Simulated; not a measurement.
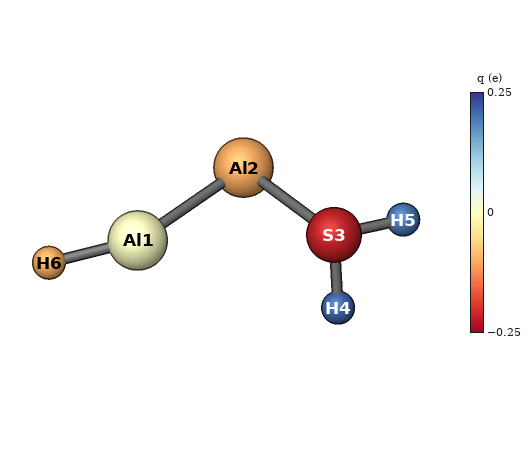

Atoms are coloured by their Mulliken charges. Charge 0, doublet. Computed geometry: PBE0-D4/def2-TZVP optimisation. No frequency run is at hand to confirm it as a minimum. Level of theory: UKS PBE0-D4/def2-TZVP.

### Which atom carries the highest charge (most positive or least negative)?

H4 (0.21 e).

### And the lowest?

S3 (−0.21 e).

List the Mulliken charges.

| atom | value (e) |
| --- | --- |
| Al1 | 0.00 |
| Al2 | −0.10 |
| S3 | −0.21 |
| H4 | 0.21 |
| H5 | 0.19 |
| H6 | −0.10 |

Mulliken values depend strongly on the basis set and can even reverse the polarity of a bond.

The PBE0-D4/def2-TZVP run behind this (6 atoms in its input) took 1.8 min of wall time on 2 threads of Arm Neoverse V2. The host was shared, and the program was a development build.
